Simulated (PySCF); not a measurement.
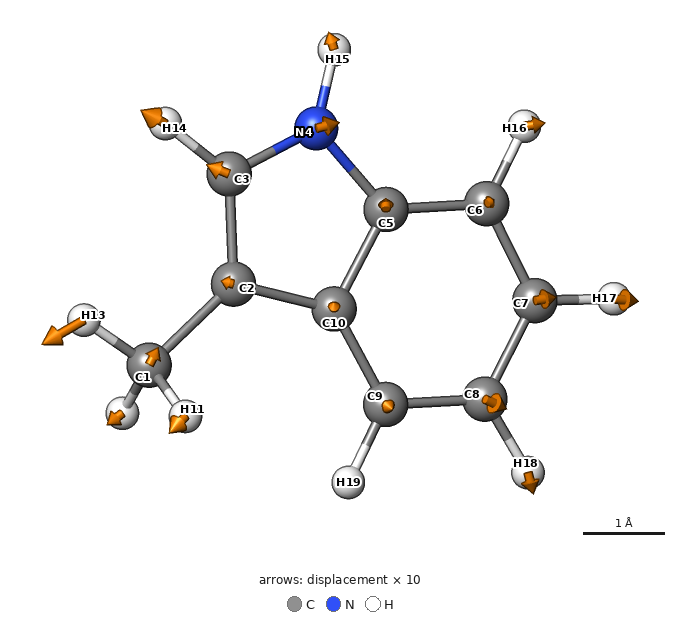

A relaxation of C₉H₉N. The starting structure is drawn; orange arrows show the displacements, magnified 10 times. The two geometries are superimposed by the best rigid fit.

A ball-and-stick model, seen at a tilt.

The start comes from GFN2-xTB. Its atoms were then displaced at random by about 0.01 Å.

The calculation used PBE0-D3(BJ)/def2-SVP geometry optimisation, gas phase (PySCF). 

What did the optimiser do to the structure, and how much energy did it gain?

An H atom moves most after the best rigid fit: 0.064 Å. Largest moves by element: H 0.064 Å, C 0.037 Å, N 0.032 Å. Near-neighbour distances that change, for instance: C–N 1.325 → 1.377 Å, C–C 1.523 → 1.490 Å, C–C 1.356 → 1.388 Å, C–H 1.068 → 1.100 Å. Bond angles that change, for instance: C–C–H 107.3° → 111.4°, H–C–H 111.3° → 107.7°, C–N–H 128.8° → 125.3°. The energy falls by 0.221 eV in 6 geometry steps.

Timing: the PBE0-D3(BJ)/def2-SVP geometry optimisation behind this (19 atoms in its input) took 1.9 min of wall time on one thread of Intel Xeon Platinum 8375C, with a peak memory of 0.87 GiB. The host was shared, so the time is rough.
